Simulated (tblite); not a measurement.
Run report: C2H3P, geometry relaxation

C2H3P (ethynylphosphane), SMILES C#CP, computed with GFN2-xTB geometry optimisation, gas phase (tblite 0.8.0).

It belongs to a series of runs on one base structure; here: CH2SiMe3 replaced by ethynyl.

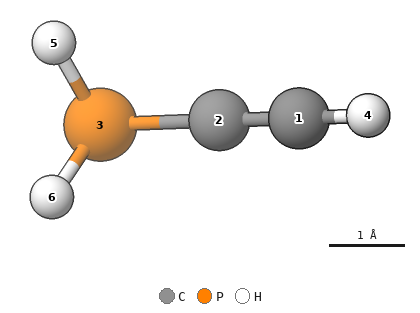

The starting structure (ball-and-stick view, seen at a tilt; atoms are numbered from 1 in the order of the input). Bond lengths as drawn: C–C 1.22 Å, C–H 1.05 Å, C–P 1.81 Å and H–P 1.41 to 1.42 Å.

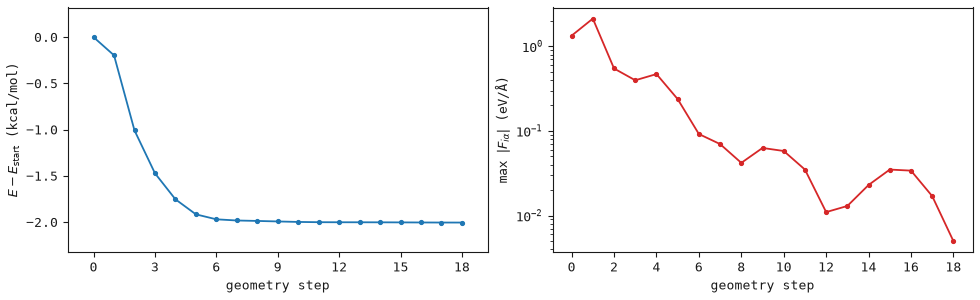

Progress of the relaxation, step by step (steps are counted from 0).

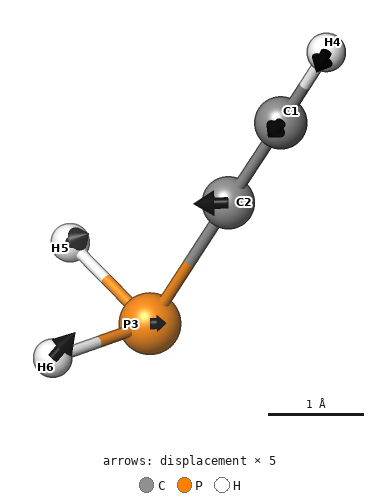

The starting structure with the displacements as black arrows, magnified 5 times (ball-and-stick view, seen at a tilt). The two geometries are laid on each other by the best rigid fit. The energy falls by 2.00 kcal/mol in 18 geometry steps. Largest force component: 1.3 eV/Å at the start, 0.005 eV/Å at the end. The largest moves after the best rigid fit, 0.075 Å, are those of C2 and H6. Largest moves by element: C 0.075 Å, H 0.075 Å, P 0.035 Å. Distances before and after: C2–P3 1.815 → 1.763 Å, P3–H5 1.418 → 1.401 Å, P3–H6 1.415 → 1.401 Å, C1–C2 1.215 → 1.202 Å. Among the angles that change: C1–C2–P3 179.2° → 173.9°, C2–P3–H6 99.0° → 94.6°, C2–P3–H5 98.1° → 94.6°. (Atoms are counted from 1 in the order of the input.)

These pictures come from the run below.

Input
```
{"job": {"kind": "relax", "xc": "GFN2-xTB", "basis": "xTB"}, "charge": 0, "multiplicity": 1}
C      1.613600    -0.225000     0.339700
C      0.443300    -0.217200     0.012500
P     -1.308700    -0.225600    -0.461200
H      2.631800    -0.217100     0.612600
H     -1.490800     1.175200    -0.581300
H     -1.886100    -0.288300     0.829100
```

The first line tells a small driver script what to run in tblite; the rest is the geometry in Å.

Run as:
```bash
OMP_NUM_THREADS=1 python <driver script> task.json out
```

Log
```
step      E/eV     max force
  0    -223.97345    1.396
  1    -223.98197    2.156
  2    -224.01717    0.577
  3    -224.03726    0.567
  4    -224.04946    0.508
  5    -224.05651    0.259
  6    -224.05884    0.096
  7    -224.05939    0.073
  8    -224.05960    0.053
  9    -224.05984    0.064
 10    -224.06007    0.059
 11    -224.06019    0.037
 12    -224.06022    0.015
 13    -224.06023    0.017
 14    -224.06025    0.028
 15    -224.06028    0.038
 16    -224.06032    0.035
 17    -224.06035    0.017
 18    -224.06036    0.008
```

Trajectory as extended XYZ (Å, eV, eV/Å), 17 of the 19 frames kept, from step=0 to step=18
```
6
Properties=species:S:1:pos:R:3:forces:R:3 step=0 energy=-223.97345
C     1.6136   -0.2250    0.3397   -1.3360   0.0170  -0.4030
C     0.4433   -0.2172    0.0125    0.1550   0.2700   0.4090
P    -1.3087   -0.2256   -0.4612    0.7250  -0.1200  -0.0360
H     2.6318   -0.2171    0.6126   -0.1270  -0.0480  -0.0680
H    -1.4908    1.1752   -0.5813    0.2290  -0.2570   0.2070
H    -1.8861   -0.2883    0.8291    0.3530   0.1390  -0.1090
6
Properties=species:S:1:pos:R:3:forces:R:3 step=1 energy=-223.98197
C     1.5945   -0.2247    0.3340    1.7010   0.0040   0.4360
C     0.4455   -0.2134    0.0183   -2.1240   0.2820  -0.2390
P    -1.2983   -0.2273   -0.4617    0.5240  -0.1140  -0.0310
H     2.6300   -0.2178    0.6116   -0.7040  -0.0510  -0.2210
H    -1.4875    1.1715   -0.5783    0.2400  -0.2390   0.1850
H    -1.8810   -0.2863    0.8275    0.3630   0.1160  -0.1300
6
Properties=species:S:1:pos:R:3:forces:R:3 step=2 energy=-224.01717
C     1.5919   -0.2245    0.3325    0.3150   0.0140   0.0620
C     0.4291   -0.2074    0.0216   -0.3630   0.2570   0.2120
P    -1.2843   -0.2298   -0.4625    0.0160  -0.1010  -0.0920
H     2.6222   -0.2189    0.6088   -0.5470  -0.0460  -0.1770
H    -1.4824    1.1661   -0.5740    0.2320  -0.2020   0.1420
H    -1.8733   -0.2835    0.8250    0.3460   0.0780  -0.1470
6
Properties=species:S:1:pos:R:3:forces:R:3 step=3 energy=-224.03726
C     1.5854   -0.2239    0.3296   -0.3020   0.0190  -0.0900
C     0.4160   -0.1968    0.0315    0.3970   0.2050   0.3490
P    -1.2718   -0.2342   -0.4652   -0.3770  -0.0920  -0.1460
H     2.6057   -0.2208    0.6031   -0.1970  -0.0350  -0.0770
H    -1.4731    1.1570   -0.5672    0.1990  -0.1220   0.0780
H    -1.8592   -0.2793    0.8196    0.2800   0.0260  -0.1140
6
Properties=species:S:1:pos:R:3:forces:R:3 step=4 energy=-224.04946
C     1.5793   -0.2232    0.3270   -0.4700   0.0180  -0.1240
C     0.4081   -0.1853    0.0435    0.4120   0.1340   0.2650
P    -1.2684   -0.2392   -0.4698   -0.4100  -0.0790  -0.1440
H     2.5906   -0.2228    0.5977    0.1480  -0.0220   0.0250
H    -1.4627    1.1483   -0.5608    0.1420  -0.0320   0.0180
H    -1.8438   -0.2758    0.8138    0.1780  -0.0190  -0.0410
6
Properties=species:S:1:pos:R:3:forces:R:3 step=6 energy=-224.05884
C     1.5699   -0.2220    0.3237    0.0040   0.0050   0.0030
C     0.3992   -0.1701    0.0593   -0.0910   0.0150  -0.0070
P    -1.2770   -0.2466   -0.4789   -0.0700  -0.0050  -0.0320
H     2.5829   -0.2254    0.5939    0.0920  -0.0020   0.0260
H    -1.4480    1.1399   -0.5549    0.0440   0.0430  -0.0460
H    -1.8238   -0.2739    0.8083    0.0200  -0.0560   0.0560
6
Properties=species:S:1:pos:R:3:forces:R:3 step=7 energy=-224.05939
C     1.5693   -0.2218    0.3235    0.0290   0.0060   0.0120
C     0.3979   -0.1691    0.0602   -0.0700  -0.0040  -0.0220
P    -1.2800   -0.2471   -0.4802    0.0010   0.0140   0.0040
H     2.5847   -0.2256    0.5944    0.0000   0.0010   0.0040
H    -1.4463    1.1405   -0.5557    0.0310   0.0320  -0.0440
H    -1.8224   -0.2750    0.8092    0.0100  -0.0500   0.0460
6
Properties=species:S:1:pos:R:3:forces:R:3 step=8 energy=-224.05960
C     1.5692   -0.2217    0.3236    0.0060   0.0080   0.0080
C     0.3972   -0.1690    0.0600   -0.0200  -0.0100  -0.0150
P    -1.2814   -0.2468   -0.4805    0.0190   0.0200   0.0200
H     2.5856   -0.2256    0.5947   -0.0420   0.0020  -0.0070
H    -1.4454    1.1415   -0.5569    0.0250   0.0220  -0.0360
H    -1.8221   -0.2765    0.8105    0.0110  -0.0420   0.0300
6
Properties=species:S:1:pos:R:3:forces:R:3 step=9 energy=-224.05984
C     1.5687   -0.2213    0.3238   -0.0230   0.0090   0.0010
C     0.3963   -0.1692    0.0597    0.0320  -0.0130  -0.0060
P    -1.2824   -0.2462   -0.4803    0.0210   0.0200   0.0290
H     2.5857   -0.2255    0.5949   -0.0630   0.0020  -0.0120
H    -1.4439    1.1429   -0.5589    0.0190   0.0090  -0.0230
H    -1.8214   -0.2788    0.8123    0.0130  -0.0270   0.0100
6
Properties=species:S:1:pos:R:3:forces:R:3 step=10 energy=-224.06007
C     1.5677   -0.2207    0.3239   -0.0390   0.0080  -0.0030
C     0.3953   -0.1693    0.0594    0.0580  -0.0130  -0.0010
P    -1.2830   -0.2453   -0.4798    0.0110   0.0130   0.0270
H     2.5845   -0.2255    0.5949   -0.0550   0.0030  -0.0090
H    -1.4415    1.1446   -0.5615    0.0100  -0.0030  -0.0050
H    -1.8200   -0.2819    0.8145    0.0140  -0.0080  -0.0080
6
Properties=species:S:1:pos:R:3:forces:R:3 step=11 energy=-224.06019
C     1.5668   -0.2202    0.3240   -0.0250   0.0050  -0.0020
C     0.3948   -0.1694    0.0592    0.0350  -0.0110  -0.0050
P    -1.2830   -0.2446   -0.4791   -0.0010   0.0040   0.0130
H     2.5828   -0.2254    0.5946   -0.0240   0.0040  -0.0010
H    -1.4397    1.1454   -0.5630    0.0040  -0.0060   0.0060
H    -1.8187   -0.2838    0.8157    0.0110   0.0040  -0.0100
6
Properties=species:S:1:pos:R:3:forces:R:3 step=12 energy=-224.06022
C     1.5664   -0.2200    0.3241   -0.0070   0.0030   0.0020
C     0.3948   -0.1695    0.0590    0.0060  -0.0090  -0.0110
P    -1.2828   -0.2445   -0.4788   -0.0060  -0.0010   0.0010
H     2.5819   -0.2254    0.5945   -0.0040   0.0040   0.0040
H    -1.4391    1.1454   -0.5631    0.0030  -0.0030   0.0080
H    -1.8180   -0.2841    0.8157    0.0080   0.0060  -0.0030
6
Properties=species:S:1:pos:R:3:forces:R:3 step=14 energy=-224.06025
C     1.5659   -0.2197    0.3243    0.0120   0.0010   0.0050
C     0.3949   -0.1701    0.0581   -0.0230  -0.0060  -0.0140
P    -1.2830   -0.2446   -0.4787   -0.0040  -0.0040  -0.0120
H     2.5812   -0.2251    0.5948    0.0080   0.0040   0.0070
H    -1.4387    1.1451   -0.5625    0.0030   0.0020   0.0050
H    -1.8172   -0.2836    0.8154    0.0030   0.0040   0.0090
6
Properties=species:S:1:pos:R:3:forces:R:3 step=15 energy=-224.06028
C     1.5654   -0.2193    0.3246    0.0220  -0.0010   0.0050
C     0.3949   -0.1714    0.0565   -0.0350  -0.0040  -0.0140
P    -1.2835   -0.2447   -0.4787   -0.0010  -0.0060  -0.0190
H     2.5804   -0.2246    0.5953    0.0120   0.0040   0.0080
H    -1.4380    1.1450   -0.5618    0.0020   0.0060   0.0030
H    -1.8161   -0.2831    0.8155    0.0000   0.0020   0.0170
6
Properties=species:S:1:pos:R:3:forces:R:3 step=16 energy=-224.06032
C     1.5646   -0.2186    0.3252    0.0230  -0.0040   0.0020
C     0.3948   -0.1734    0.0537   -0.0340  -0.0010  -0.0090
P    -1.2846   -0.2448   -0.4791    0.0020  -0.0060  -0.0200
H     2.5795   -0.2237    0.5963    0.0110   0.0040   0.0070
H    -1.4368    1.1450   -0.5608    0.0010   0.0080   0.0000
H    -1.8144   -0.2825    0.8161   -0.0030   0.0000   0.0200
6
Properties=species:S:1:pos:R:3:forces:R:3 step=17 energy=-224.06035
C     1.5639   -0.2181    0.3256    0.0120  -0.0060  -0.0030
C     0.3945   -0.1751    0.0514   -0.0170   0.0000  -0.0020
P    -1.2855   -0.2449   -0.4796    0.0030  -0.0030  -0.0120
H     2.5789   -0.2229    0.5973    0.0040   0.0040   0.0050
H    -1.4357    1.1453   -0.5602   -0.0010   0.0050  -0.0010
H    -1.8130   -0.2823    0.8170   -0.0020  -0.0010   0.0130
6
Properties=species:S:1:pos:R:3:forces:R:3 step=18 energy=-224.06036
C     1.5638   -0.2181    0.3256    0.0030  -0.0050  -0.0050
C     0.3944   -0.1755    0.0508   -0.0020   0.0000   0.0010
P    -1.2858   -0.2450   -0.4799    0.0010   0.0000  -0.0030
H     2.5788   -0.2226    0.5976   -0.0010   0.0030   0.0040
H    -1.4354    1.1456   -0.5603   -0.0010   0.0020  -0.0010
H    -1.8127   -0.2824    0.8175    0.0000   0.0000   0.0040
```

Summary

```csv
quantity,value
outcome,converged
total energy,−224.0604 eV
hardware,"1 CPU thread, shared host"
peak memory,0.17 GiB
```
